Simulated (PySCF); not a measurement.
Consider C6F6.

```csv
atom,x (Å),y (Å),z (Å)
F,-0.4545,2.6402,-0.4037
C,-0.2333,1.3548,-0.2088
C,-1.1764,0.5804,0.4649
F,-2.2901,1.1345,0.9037
C,-0.9413,-0.7778,0.6733
F,-1.8318,-1.5117,1.3122
C,0.2366,-1.3604,0.2076
F,0.4569,-2.6458,0.4035
C,1.1803,-0.5860,-0.4664
F,2.2955,-1.1372,-0.9053
C,0.9447,0.7723,-0.6743
F,1.8354,1.5076,-1.3114
```

Geometry: PBE0-D3(BJ)/def2-SVP.

Method: PySCF 2.14.0, PBE0/pcSseg-1, SCF density, gas phase, non-relativistic.

Q: Predict the electron density and electron localisation function between the atoms.

A: C–F (1.32 Å): ρ at the midpoint is about 2.4 e/Å³; the ELF peaks at about 0.85 between the atoms; a polar covalent bond.
C–C (1.39 Å): ρ is about 2.1 e/Å³ halfway; the ELF peaks at about 0.95 between the atoms (a covalent bond).

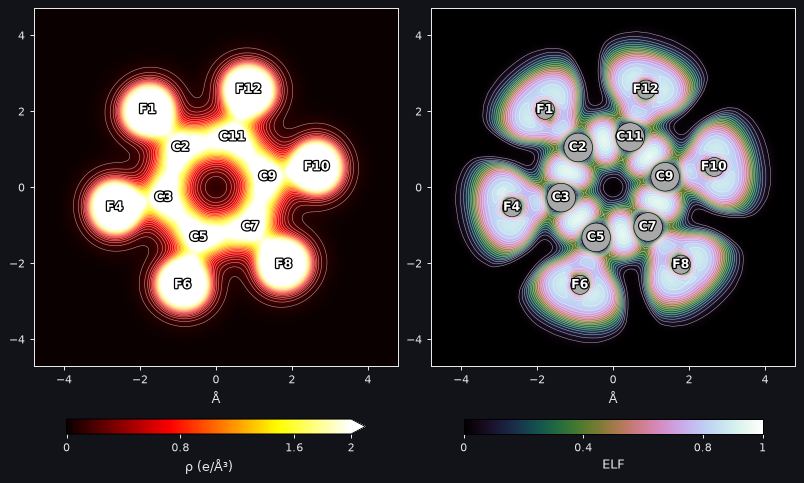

Computed electron density and electron localisation function on the molecular plane, in this order. Grey discs cover the atomic cores in the ELF map. 

Time and hardware: the PBE0/pcSseg-1 NMR shielding run behind this (12 atoms in its input) took 23 s on 2 threads of Intel Xeon Platinum 8581C, with a peak memory of 1.6 GiB. The host was shared, so the time is rough.
